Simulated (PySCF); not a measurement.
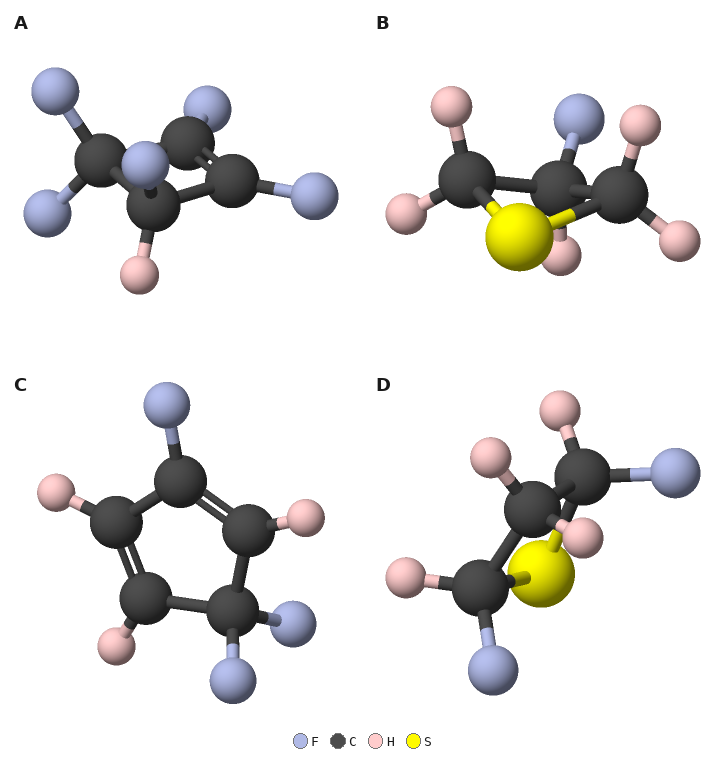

Figure drawn from computed geometries.

Q: Match each picture to its SMILES.
(1) FC1CSC1
(2) FC1=CC(F)(F)C=C1
(3) F[C@@H]1C[C@H](F)S1
(4) FC1=C(F)C(F)(F)[C@@H]1F

A: A is (4), B is (1), C is (2), D is (3).

Timing: 4 timed runs behind this (inputs of 10 to 11 atoms) took 39 to 55 s of wall time each, on one thread of AMD EPYC or Arm Neoverse V1. The hosts were shared with other jobs, which can slow a run.
